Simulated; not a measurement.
## Run report: HfH$_{2}$Cl$_{2}$O$_{2}$, molecular dynamics (part 1 of 2)

HfH$_{2}$Cl$_{2}$O$_{2}$, computed with RKS PBE0-D4/def2-SVP.

It belongs to a series of runs on one base structure; here: dynamics from the highest image of the converged band.

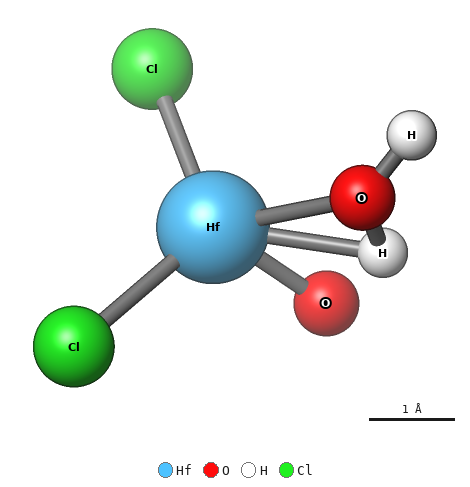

*The starting structure (ball-and-stick view, seen at a tilt). Sticks mark near contacts.*

Input:
```yaml
crystal:
  periodic: [false, false, false]
  atoms:
    - { symbol: Hf, position_ang: [-0.30183, 0.029053, 0.705847] }
    - { symbol: O, position_ang: [0.813729, -0.518981, -1.021723] }
    - { symbol: O, position_ang: [-1.273345, 0.549193, -0.741312] }
    - { symbol: H, position_ang: [-0.159269, 0.033485, -1.333463] }
    - { symbol: Cl, position_ang: [0.600543, 1.879022, 1.882047] }
    - { symbol: Cl, position_ang: [-1.317015, -1.711504, 1.957386] }
    - { symbol: H, position_ang: [1.637187, -0.26027, -1.448681] }
basis:
  gaussian: { orbitals: def2-SVP }
hamiltonian:
  xc: pbe0
  dispersion: d4
md:
  timestep: 0.5
  n_steps: 97
  ensemble: nve
  temperature: 100.0
  initial_velocities: maxwell_boltzmann
  seed: 5021
```

Command:
```bash
dft run input.yaml --threads 2 --pin off --max-ram 3072MiB --backend cpu --events-out ev --progress --plain --runs-dir out
```

The program's output:
```
Engine: dft, aarch64-unknown-linux-gnu
Functional definition: PBE0
  parameter a = 0.25
  parameter kappa = 0.804
  parameter beta = 0.06672455060314922
  exchange = (1 - a)*pbe_x(kappa = kappa, mu = beta*pi^2/3) + a*exact_x
  correlation = pbe_c(beta = beta)
1074 factors; integrals over basis functions are off by at most 2.1e-4 eV
mean field evaluation 1: about -30450.7687 eV, gradient 7.2e1 eV
mean field evaluation 2: about -30321.9195 eV, gradient 2.4e2 eV
mean field evaluation 4: about -30459.9997 eV, gradient 2.1e1 eV
mean field evaluation 8: about -30460.8102 eV, gradient 4.0e-1 eV
mean field evaluation 16: about -30460.8106 eV, gradient 6.3e-5 eV
mean field -30460.81064690 eV, -1119.4141441947 hartree, gradient 6.3e-5 eV, S^2 0.000000; 0 other end points of the search recorded, 0 dependent functions left out
the calculation of the forces begins
reference -30460.81070036 eV, -1119.4141461592 hartree; 32, 32 occupied and 74, 74 virtual orbitals, 1074 factors
md step     0: t =     0.00 fs  T =   100.0 K  F+E_penalty+E_count = -30460.95582113 eV  E_kin = 0.064630 eV  conserved = -30460.89119113 eV  (28 SCF iters)
these checks for a lower state are left out or cut short: starts, cluster_reference, orbital_swaps, neighbouring_geometries, increment
1074 factors; integrals over basis functions are off by at most 2.1e-4 eV
mean field -30460.80955821 eV, -1119.4141041859 hartree, gradient 6.3e-6 eV, S^2 0.000000; 0 other end points of the search recorded, 0 dependent functions left out
the calculation of the forces begins
reference -30460.80961165 eV, -1119.4141061497 hartree; 32, 32 occupied and 74, 74 virtual orbitals, 1074 factors
md step     1: t =     0.50 fs  T =    98.3 K  F+E_penalty+E_count = -30460.95472563 eV  E_kin = 0.063542 eV  conserved = -30460.89118333 eV  (35 SCF iters)
[... from here on the SCF iterations and repeated set-up lines of each step are left out, up to the last step ...]
md step     2: t =     1.00 fs  T =    92.9 K  F+E_penalty+E_count = -30460.95121359 eV  E_kin = 0.060059 eV  conserved = -30460.89115483 eV  (35 SCF iters)
md step     3: t =     1.50 fs  T =    84.5 K  F+E_penalty+E_count = -30460.94574535 eV  E_kin = 0.054635 eV  conserved = -30460.89111038 eV  (35 SCF iters)
md step     4: t =     2.00 fs  T =    74.2 K  F+E_penalty+E_count = -30460.93903115 eV  E_kin = 0.047974 eV  conserved = -30460.89105738 eV  (35 SCF iters)
md step     5: t =     2.50 fs  T =    63.3 K  F+E_penalty+E_count = -30460.93191419 eV  E_kin = 0.040910 eV  conserved = -30460.89100414 eV  (35 SCF iters)
md step     6: t =     3.00 fs  T =    53.0 K  F+E_penalty+E_count = -30460.92523973 eV  E_kin = 0.034282 eV  conserved = -30460.89095815 eV  (35 SCF iters)
md step     7: t =     3.50 fs  T =    44.6 K  F+E_penalty+E_count = -30460.91973747 eV  E_kin = 0.028812 eV  conserved = -30460.89092502 eV  (35 SCF iters)
md step     8: t =     4.00 fs  T =    38.7 K  F+E_penalty+E_count = -30460.91593492 eV  E_kin = 0.025027 eV  conserved = -30460.89090742 eV  (35 SCF iters)
md step     9: t =     4.50 fs  T =    35.9 K  F+E_penalty+E_count = -30460.91411116 eV  E_kin = 0.023205 eV  conserved = -30460.89090640 eV  (36 SCF iters)
md step    10: t =     5.00 fs  T =    36.1 K  F+E_penalty+E_count = -30460.91428352 eV  E_kin = 0.023363 eV  conserved = -30460.89092072 eV  (36 SCF iters)
md step    11: t =     5.50 fs  T =    39.1 K  F+E_penalty+E_count = -30460.91622303 eV  E_kin = 0.025275 eV  conserved = -30460.89094834 eV  (36 SCF iters)
md step    12: t =     6.00 fs  T =    44.1 K  F+E_penalty+E_count = -30460.91948837 eV  E_kin = 0.028503 eV  conserved = -30460.89098567 eV  (36 SCF iters)
md step    13: t =     6.50 fs  T =    50.2 K  F+E_penalty+E_count = -30460.92348098 eV  E_kin = 0.032453 eV  conserved = -30460.89102818 eV  (36 SCF iters)
md step    14: t =     7.00 fs  T =    56.4 K  F+E_penalty+E_count = -30460.92752155 eV  E_kin = 0.036452 eV  conserved = -30460.89106941 eV  (35 SCF iters)
md step    15: t =     7.50 fs  T =    61.7 K  F+E_penalty+E_count = -30460.93095014 eV  E_kin = 0.039848 eV  conserved = -30460.89110244 eV  (35 SCF iters)
md step    16: t =     8.00 fs  T =    65.2 K  F+E_penalty+E_count = -30460.93323515 eV  E_kin = 0.042114 eV  conserved = -30460.89112127 eV  (29 SCF iters)
md step    17: t =     8.50 fs  T =    66.4 K  F+E_penalty+E_count = -30460.93406814 eV  E_kin = 0.042946 eV  conserved = -30460.89112249 eV  (35 SCF iters)
md step    18: t =     9.00 fs  T =    65.5 K  F+E_penalty+E_count = -30460.93341794 eV  E_kin = 0.042312 eV  conserved = -30460.89110616 eV  (35 SCF iters)
md step    19: t =     9.50 fs  T =    62.6 K  F+E_penalty+E_count = -30460.93152856 eV  E_kin = 0.040452 eV  conserved = -30460.89107650 eV  (35 SCF iters)
md step    20: t =    10.00 fs  T =    58.5 K  F+E_penalty+E_count = -30460.92885901 eV  E_kin = 0.037820 eV  conserved = -30460.89103949 eV  (36 SCF iters)
md step    21: t =    10.50 fs  T =    54.1 K  F+E_penalty+E_count = -30460.92598750 eV  E_kin = 0.034986 eV  conserved = -30460.89100187 eV  (36 SCF iters)
md step    22: t =    11.00 fs  T =    50.3 K  F+E_penalty+E_count = -30460.92350499 eV  E_kin = 0.032536 eV  conserved = -30460.89096948 eV  (36 SCF iters)
md step    23: t =    11.50 fs  T =    47.9 K  F+E_penalty+E_count = -30460.92192480 eV  E_kin = 0.030979 eV  conserved = -30460.89094549 eV  (36 SCF iters)
md step    24: t =    12.00 fs  T =    47.5 K  F+E_penalty+E_count = -30460.92162741 eV  E_kin = 0.030696 eV  conserved = -30460.89093112 eV  (36 SCF iters)
md step    25: t =    12.50 fs  T =    49.4 K  F+E_penalty+E_count = -30460.92284111 eV  E_kin = 0.031915 eV  conserved = -30460.89092569 eV  (27 SCF iters)
md step    26: t =    13.00 fs  T =    53.7 K  F+E_penalty+E_count = -30460.92565122 eV  E_kin = 0.034723 eV  conserved = -30460.89092772 eV  (27 SCF iters)
md step    27: t =    13.50 fs  T =    60.5 K  F+E_penalty+E_count = -30460.93002199 eV  E_kin = 0.039086 eV  conserved = -30460.89093585 eV  (36 SCF iters)
md step    28: t =    14.00 fs  T =    69.4 K  F+E_penalty+E_count = -30460.93581833 eV  E_kin = 0.044869 eV  conserved = -30460.89094890 eV  (36 SCF iters)
md step    29: t =    14.50 fs  T =    80.2 K  F+E_penalty+E_count = -30460.94282529 eV  E_kin = 0.051860 eV  conserved = -30460.89096528 eV  (36 SCF iters)
md step    30: t =    15.00 fs  T =    92.5 K  F+E_penalty+E_count = -30460.95077541 eV  E_kin = 0.059794 eV  conserved = -30460.89098170 eV  (36 SCF iters)
md step    31: t =    15.50 fs  T =   105.8 K  F+E_penalty+E_count = -30460.95940149 eV  E_kin = 0.068408 eV  conserved = -30460.89099299 eV  (35 SCF iters)
md step    32: t =    16.00 fs  T =   120.0 K  F+E_penalty+E_count = -30460.96852344 eV  E_kin = 0.077532 eV  conserved = -30460.89099175 eV  (35 SCF iters)
md step    33: t =    16.50 fs  T =   134.9 K  F+E_penalty+E_count = -30460.97816592 eV  E_kin = 0.087195 eV  conserved = -30460.89097044 eV  (29 SCF iters)
md step    34: t =    17.00 fs  T =   151.3 K  F+E_penalty+E_count = -30460.98868017 eV  E_kin = 0.097757 eV  conserved = -30460.89092275 eV  (34 SCF iters)
md step    35: t =    17.50 fs  T =   170.2 K  F+E_penalty+E_count = -30461.00084153 eV  E_kin = 0.109993 eV  conserved = -30460.89084825 eV  (34 SCF iters)
md step    36: t =    18.00 fs  T =   193.6 K  F+E_penalty+E_count = -30461.01587989 eV  E_kin = 0.125130 eV  conserved = -30460.89075011 eV  (34 SCF iters)
md step    37: t =    18.50 fs  T =   224.0 K  F+E_penalty+E_count = -30461.03542960 eV  E_kin = 0.144788 eV  conserved = -30460.89064133 eV  (33 SCF iters)
md step    38: t =    19.00 fs  T =   264.3 K  F+E_penalty+E_count = -30461.06135265 eV  E_kin = 0.170805 eV  conserved = -30460.89054743 eV  (33 SCF iters)
md step    39: t =    19.50 fs  T =   317.0 K  F+E_penalty+E_count = -30461.09537946 eV  E_kin = 0.204863 eV  conserved = -30460.89051608 eV  (33 SCF iters)
md step    40: t =    20.00 fs  T =   383.4 K  F+E_penalty+E_count = -30461.13844614 eV  E_kin = 0.247818 eV  conserved = -30460.89062773 eV  (33 SCF iters, 3 dispersion substeps)
md step    41: t =    20.50 fs  T =   462.0 K  F+E_penalty+E_count = -30461.18961030 eV  E_kin = 0.298622 eV  conserved = -30460.89098836 eV  (33 SCF iters, 3 dispersion substeps)
md step    42: t =    21.00 fs  T =   546.1 K  F+E_penalty+E_count = -30461.24462221 eV  E_kin = 0.352926 eV  conserved = -30460.89169572 eV  (33 SCF iters, 3 dispersion substeps)
md step    43: t =    21.50 fs  T =   622.2 K  F+E_penalty+E_count = -30461.29482286 eV  E_kin = 0.402115 eV  conserved = -30460.89270813 eV  (33 SCF iters, 3 dispersion substeps)
md step    44: t =    22.00 fs  T =   672.5 K  F+E_penalty+E_count = -30461.32828191 eV  E_kin = 0.434665 eV  conserved = -30460.89361705 eV  (33 SCF iters, 3 dispersion substeps)
md step    45: t =    22.50 fs  T =   684.9 K  F+E_penalty+E_count = -30461.33618922 eV  E_kin = 0.442643 eV  conserved = -30460.89354592 eV  (33 SCF iters, 3 dispersion substeps)
md step    46: t =    23.00 fs  T =   670.4 K  F+E_penalty+E_count = -30461.32502643 eV  E_kin = 0.433259 eV  conserved = -30460.89176711 eV  (33 SCF iters, 3 dispersion substeps)
md step    47: t =    23.50 fs  T =   673.9 K  F+E_penalty+E_count = -30461.32470660 eV  E_kin = 0.435538 eV  conserved = -30460.88916894 eV  (33 SCF iters, 3 dispersion substeps)
md step    48: t =    24.00 fs  T =   750.6 K  F+E_penalty+E_count = -30461.37351702 eV  E_kin = 0.485101 eV  conserved = -30460.88841648 eV  (33 SCF iters, 3 dispersion substeps)
md step    49: t =    24.50 fs  T =   913.5 K  F+E_penalty+E_count = -30461.48121235 eV  E_kin = 0.590381 eV  conserved = -30460.89083152 eV  (33 SCF iters, 3 dispersion substeps)
md step    50: t =    25.00 fs  T =  1110.8 K  F+E_penalty+E_count = -30461.61222940 eV  E_kin = 0.717912 eV  conserved = -30460.89431708 eV  (33 SCF iters, 3 dispersion substeps)
md step    51: t =    25.50 fs  T =  1266.4 K  F+E_penalty+E_count = -30461.71465814 eV  E_kin = 0.818492 eV  conserved = -30460.89616604 eV  (30 SCF iters, 3 dispersion substeps)
md step    52: t =    26.00 fs  T =  1335.3 K  F+E_penalty+E_count = -30461.75883865 eV  E_kin = 0.863027 eV  conserved = -30460.89581201 eV  (33 SCF iters, 3 dispersion substeps)
md step    53: t =    26.50 fs  T =  1320.5 K  F+E_penalty+E_count = -30461.74766132 eV  E_kin = 0.853443 eV  conserved = -30460.89421798 eV  (33 SCF iters, 3 dispersion substeps)
md step    54: t =    27.00 fs  T =  1255.8 K  F+E_penalty+E_count = -30461.70399868 eV  E_kin = 0.811597 eV  conserved = -30460.89240130 eV  (33 SCF iters, 3 dispersion substeps)
md step    55: t =    27.50 fs  T =  1183.1 K  F+E_penalty+E_count = -30461.65552561 eV  E_kin = 0.764620 eV  conserved = -30460.89090588 eV  (33 SCF iters, 3 dispersion substeps)
md step    56: t =    28.00 fs  T =  1138.6 K  F+E_penalty+E_count = -30461.62579111 eV  E_kin = 0.735875 eV  conserved = -30460.88991564 eV  (33 SCF iters, 3 dispersion substeps)
md step    57: t =    28.50 fs  T =  1146.9 K  F+E_penalty+E_count = -30461.63073070 eV  E_kin = 0.741261 eV  conserved = -30460.88946958 eV  (33 SCF iters, 3 dispersion substeps)
md step    58: t =    29.00 fs  T =  1219.3 K  F+E_penalty+E_count = -30461.67763114 eV  E_kin = 0.788032 eV  conserved = -30460.88959943 eV  (33 SCF iters, 3 dispersion substeps)
md step    59: t =    29.50 fs  T =  1352.4 K  F+E_penalty+E_count = -30461.76445543 eV  E_kin = 0.874071 eV  conserved = -30460.89038470 eV  (33 SCF iters, 3 dispersion substeps)
md step    60: t =    30.00 fs  T =  1526.8 K  F+E_penalty+E_count = -30461.87868989 eV  E_kin = 0.986764 eV  conserved = -30460.89192541 eV  (33 SCF iters, 3 dispersion substeps)
md step    61: t =    30.50 fs  T =  1705.2 K  F+E_penalty+E_count = -30461.99626207 eV  E_kin = 1.102090 eV  conserved = -30460.89417158 eV  (33 SCF iters, 3 dispersion substeps)
md step    62: t =    31.00 fs  T =  1836.3 K  F+E_penalty+E_count = -30462.08331474 eV  E_kin = 1.186789 eV  conserved = -30460.89652609 eV  (33 SCF iters, 3 dispersion substeps)
md step    63: t =    31.50 fs  T =  1871.0 K  F+E_penalty+E_count = -30462.10665678 eV  E_kin = 1.209258 eV  conserved = -30460.89739926 eV  (33 SCF iters, 3 dispersion substeps)
md step    64: t =    32.00 fs  T =  1799.6 K  F+E_penalty+E_count = -30462.05792567 eV  E_kin = 1.163107 eV  conserved = -30460.89481875 eV  (33 SCF iters, 3 dispersion substeps)
md step    65: t =    32.50 fs  T =  1686.4 K  F+E_penalty+E_count = -30461.97939996 eV  E_kin = 1.089943 eV  conserved = -30460.88945741 eV  (33 SCF iters, 3 dispersion substeps)
md step    66: t =    33.00 fs  T =  1644.2 K  F+E_penalty+E_count = -30461.94920756 eV  E_kin = 1.062655 eV  conserved = -30460.88655218 eV  (32 SCF iters, 3 dispersion substeps)
md step    67: t =    33.50 fs  T =  1730.3 K  F+E_penalty+E_count = -30462.00797640 eV  E_kin = 1.118282 eV  conserved = -30460.88969412 eV  (32 SCF iters, 3 dispersion substeps)
md step    68: t =    34.00 fs  T =  1882.6 K  F+E_penalty+E_count = -30462.11168713 eV  E_kin = 1.216694 eV  conserved = -30460.89499337 eV  (33 SCF iters, 3 dispersion substeps)
md step    69: t =    34.50 fs  T =  1989.0 K  F+E_penalty+E_count = -30462.18282694 eV  E_kin = 1.285469 eV  conserved = -30460.89735806 eV  (33 SCF iters, 3 dispersion substeps)
md step    70: t =    35.00 fs  T =  1989.5 K  F+E_penalty+E_count = -30462.18218072 eV  E_kin = 1.285845 eV  conserved = -30460.89633529 eV  (30 SCF iters, 3 dispersion substeps)
md step    71: t =    35.50 fs  T =  1898.0 K  F+E_penalty+E_count = -30462.12062130 eV  E_kin = 1.226684 eV  conserved = -30460.89393718 eV  (33 SCF iters, 3 dispersion substeps)
md step    72: t =    36.00 fs  T =  1765.1 K  F+E_penalty+E_count = -30462.03248464 eV  E_kin = 1.140780 eV  conserved = -30460.89170417 eV  (34 SCF iters, 3 dispersion substeps)
md step    73: t =    36.50 fs  T =  1642.8 K  F+E_penalty+E_count = -30461.95194954 eV  E_kin = 1.061763 eV  conserved = -30460.89018664 eV  (33 SCF iters, 3 dispersion substeps)
md step    74: t =    37.00 fs  T =  1568.6 K  F+E_penalty+E_count = -30461.90317906 eV  E_kin = 1.013762 eV  conserved = -30460.88941690 eV  (32 SCF iters, 3 dispersion substeps)
md step    75: t =    37.50 fs  T =  1561.8 K  F+E_penalty+E_count = -30461.89872654 eV  E_kin = 1.009410 eV  conserved = -30460.88931635 eV  (31 SCF iters, 3 dispersion substeps)
md step    76: t =    38.00 fs  T =  1625.2 K  F+E_penalty+E_count = -30461.94022784 eV  E_kin = 1.050351 eV  conserved = -30460.88987644 eV  (32 SCF iters, 3 dispersion substeps)
md step    77: t =    38.50 fs  T =  1744.2 K  F+E_penalty+E_count = -30462.01847648 eV  E_kin = 1.127291 eV  conserved = -30460.89118542 eV  (32 SCF iters, 3 dispersion substeps)
md step    78: t =    39.00 fs  T =  1886.4 K  F+E_penalty+E_count = -30462.11246955 eV  E_kin = 1.219161 eV  conserved = -30460.89330877 eV  (32 SCF iters, 3 dispersion substeps)
md step    79: t =    39.50 fs  T =  2001.4 K  F+E_penalty+E_count = -30462.18943655 eV  E_kin = 1.293501 eV  conserved = -30460.89593576 eV  (32 SCF iters, 3 dispersion substeps)
md step    80: t =    40.00 fs  T =  2032.3 K  F+E_penalty+E_count = -30462.21129903 eV  E_kin = 1.313506 eV  conserved = -30460.89779276 eV  (32 SCF iters, 3 dispersion substeps)
md step    81: t =    40.50 fs  T =  1947.7 K  F+E_penalty+E_count = -30462.15534557 eV  E_kin = 1.258768 eV  conserved = -30460.89657741 eV  (32 SCF iters, 3 dispersion substeps)
md step    82: t =    41.00 fs  T =  1787.6 K  F+E_penalty+E_count = -30462.04666596 eV  E_kin = 1.155326 eV  conserved = -30460.89133964 eV  (32 SCF iters, 3 dispersion substeps)
md step    83: t =    41.50 fs  T =  1670.0 K  F+E_penalty+E_count = -30461.96564305 eV  E_kin = 1.079312 eV  conserved = -30460.88633092 eV  (32 SCF iters, 3 dispersion substeps)
md step    84: t =    42.00 fs  T =  1696.6 K  F+E_penalty+E_count = -30461.98412341 eV  E_kin = 1.096542 eV  conserved = -30460.88758118 eV  (31 SCF iters, 3 dispersion substeps)
md step    85: t =    42.50 fs  T =  1842.9 K  F+E_penalty+E_count = -30462.08452092 eV  E_kin = 1.191092 eV  conserved = -30460.89342885 eV  (32 SCF iters, 3 dispersion substeps)
md step    86: t =    43.00 fs  T =  1987.1 K  F+E_penalty+E_count = -30462.18157990 eV  E_kin = 1.284238 eV  conserved = -30460.89734160 eV  (32 SCF iters, 3 dispersion substeps)
md step    87: t =    43.50 fs  T =  2034.8 K  F+E_penalty+E_count = -30462.21219977 eV  E_kin = 1.315076 eV  conserved = -30460.89712386 eV  (32 SCF iters, 3 dispersion substeps)
md step    88: t =    44.00 fs  T =  1977.4 K  F+E_penalty+E_count = -30462.17268314 eV  E_kin = 1.277989 eV  conserved = -30460.89469425 eV  (32 SCF iters, 3 dispersion substeps)
md step    89: t =    44.50 fs  T =  1862.2 K  F+E_penalty+E_count = -30462.09567744 eV  E_kin = 1.203572 eV  conserved = -30460.89210576 eV  (29 SCF iters, 3 dispersion substeps)
md step    90: t =    45.00 fs  T =  1747.6 K  F+E_penalty+E_count = -30462.01968549 eV  E_kin = 1.129451 eV  conserved = -30460.89023443 eV  (32 SCF iters, 3 dispersion substeps)
md step    91: t =    45.50 fs  T =  1678.4 K  F+E_penalty+E_count = -30461.97397338 eV  E_kin = 1.084767 eV  conserved = -30460.88920654 eV  (31 SCF iters, 3 dispersion substeps)
md step    92: t =    46.00 fs  T =  1680.6 K  F+E_penalty+E_count = -30461.97511162 eV  E_kin = 1.086178 eV  conserved = -30460.88893375 eV  (32 SCF iters, 3 dispersion substeps)
md step    93: t =    46.50 fs  T =  1761.0 K  F+E_penalty+E_count = -30462.02754326 eV  E_kin = 1.138166 eV  conserved = -30460.88937682 eV  (32 SCF iters, 3 dispersion substeps)
md step    94: t =    47.00 fs  T =  1908.4 K  F+E_penalty+E_count = -30462.12399875 eV  E_kin = 1.233392 eV  conserved = -30460.89060653 eV  (32 SCF iters, 3 dispersion substeps)
md step    95: t =    47.50 fs  T =  2092.0 K  F+E_penalty+E_count = -30462.24474241 eV  E_kin = 1.352037 eV  conserved = -30460.89270502 eV  (32 SCF iters, 3 dispersion substeps)
md step    96: t =    48.00 fs  T =  2261.9 K  F+E_penalty+E_count = -30462.35731072 eV  E_kin = 1.461878 eV  conserved = -30460.89543271 eV  (32 SCF iters, 3 dispersion substeps)
these checks for a lower state are left out or cut short: starts, cluster_reference, orbital_swaps, neighbouring_geometries, increment
1067 factors; integrals over basis functions are off by at most 1.0e-3 eV
mean field -30462.27599919 eV, -1119.4679948979 hartree, gradient 2.3e-5 eV, S^2 0.000000; 0 other end points of the search recorded, 0 dependent functions left out
the calculation of the forces begins
reference -30462.27605668 eV, -1119.4679970108 hartree; 32, 32 occupied and 74, 74 virtual orbitals, 1067 factors
1067 factors; integrals over basis functions are off by at most 1.0e-3 eV
mean field evaluation 800: about -30462.2760 eV, gradient 1.2e-3 eV
mean field -30462.27599919 eV, -1119.4679948979 hartree, gradient 2.3e-5 eV, S^2 0.000000; 1 other end points of the search recorded, 0 dependent functions left out
the calculation of the forces begins
reference -30462.27605668 eV, -1119.4679970108 hartree; 32, 32 occupied and 74, 74 virtual orbitals, 1067 factors
md step    97: t =    48.50 fs  T =  2358.5 K  F+E_penalty+E_count = -30462.42194711 eV  E_kin = 1.524326 eV  conserved = -30460.89762125 eV  (30 SCF iters, 3 dispersion substeps)
```

The PBE0-D4/def2-SVP dynamics run behind this (7 atoms in its input) took 4.7 min of wall time on 2 threads of Arm Neoverse V2, with a peak memory of 0.24 GiB. The host was shared, so the time is rough. The program was a development build.
